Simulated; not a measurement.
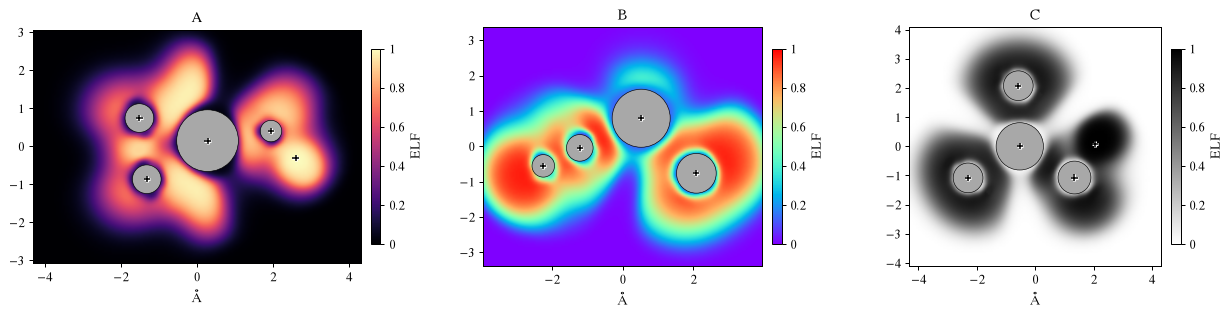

The electron localisation function of 3 systems, each on a plane through atoms (crosses mark nuclei in the plane; grey discs cover the cores).

Method: RKS PBE0-D4/def2-TZVPP.

System 1: C2H5AlO, the plane of atoms C3, Al2 and C4. Geometry: PBE0-D4/def2-TZVP.

```xyz
9

O    -0.4464    1.4633   -2.0874
Al   -0.1175    0.5196   -0.7282
C     1.0057   -0.1115    0.6495
C    -0.4920   -0.7263    0.6455
H    -1.2900    1.4721   -2.5367
H     1.7855   -0.8541    0.4869
H     1.2377    0.4717    1.5395
H    -0.5240   -1.8023    0.4791
H    -1.0706   -0.4787    1.5345
```

System 2: AlCl2HS (SMILES [SH][Al]([Cl])[Cl]), the molecular plane. Geometry: PBE0-D4/def2-TZVP.

```xyz
5

S    -0.0491    1.6909    0.2100
Al    0.2813   -0.4402    0.1429
Cl    1.8322   -1.2524    1.2588
Cl   -0.9241   -1.6777   -1.0155
H    -1.0905    1.6056   -0.6375
```

System 3: CH3GeNS, the plane of atoms C2, Ge3 and S4. Geometry: PBE0-D4/def2-TZVP.

```xyz
7

N     1.8482   -1.7819    0.7797
C     1.0917   -0.9272    0.6268
Ge   -0.1657    0.5061    0.3363
S    -1.6745   -0.1358   -1.1386
H     0.6556    1.7021   -0.1476
H    -0.8952    0.7554    1.6542
H    -0.7990   -0.1867   -2.1566
```

Which map belongs to which system?

Answer. Panel A is system 1, C2H5AlO: the plane holds O, Al, C and H. C–C (1.62 Å): the ELF peaks at about 0.90 between the atoms; localised, covalent bonding. Panel B is system 3, CH3GeNS: the plane holds N, C, Ge and S. C–N (1.15 Å): the ELF peaks at about 0.85 between the atoms (a multiple bond). Panel C is system 2, AlCl2HS: the plane holds S, Al, Cl and H. Al–Cl (2.08 Å): the ELF peaks at about 0.85 in the valence shell of Cl, 0.9 Å from its nucleus, and is about 0.80 at the midpoint.

Time and hardware: 3 timed runs behind this (PBE0-D4/def2-TZVPP single point; inputs of 5 to 9 atoms) took 1.3 to 1.9 s of wall time each, on 2 to 4 threads of various AMD EPYC, Arm Neoverse and Intel Xeon processors. Launch command of the longest: `dft run in.yaml --threads 2 --pin off --events-out ev --progress --plain --max-ram 4352MiB`. The hosts were shared with other jobs. The program was a development build.
